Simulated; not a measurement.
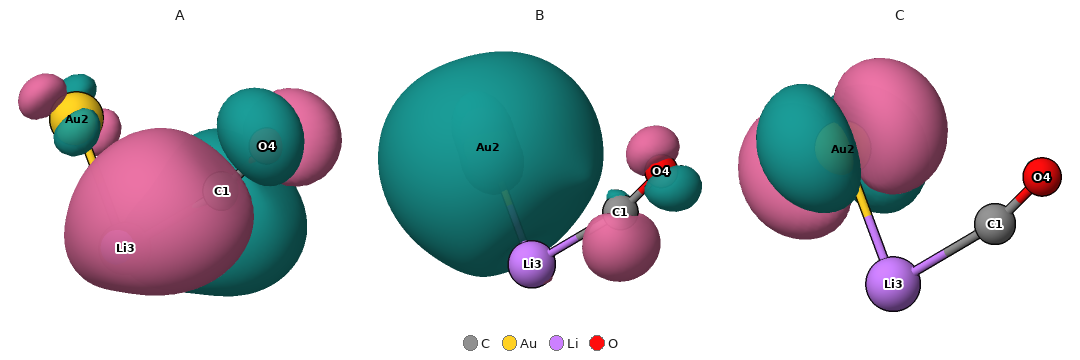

Figure 1: CAuLiO (SMILES O=[C+][Li-][Au]). Three frontier orbitals at ±0.08 Å⁻³ᐟ² (teal and pink are the two phases), in no order.

Geometry: PBE0-D3(BJ)/def2-SVP; core potentials replace the inner electrons of Au.

Computed with isolated molecule in a Gaussian basis; Kohn-Sham density functional theory, functional PBE0.

### Order the three orbitals by energy and name them.

C is the HOMO−1 (−7.00 eV). Its weight (Hirshfeld) is mainly on Au2 (about 100 %). B is the HOMO (−5.52 eV). It lies mainly on Au2 (about 80 %), Li3 (about 10 %) and C1 (about 5 %). A is the LUMO (−1.72 eV). It lies mainly on C1 (about 50 %), O4 (about 20 %), Li3 (about 20 %) and Au2 (about 10 %); it changes sign across the molecular plane (π type); π-bonding across C1–Li3 and Au2–Li3; π-antibonding (a node) across C1–O4.

### What is the HOMO–LUMO gap?

3.80 eV between the orbital energies.

Run time: the run behind this (4 atoms in its input) took 3.9 s of wall time on one thread of Arm Neoverse V2. The host was shared with other jobs. The program was a development build.
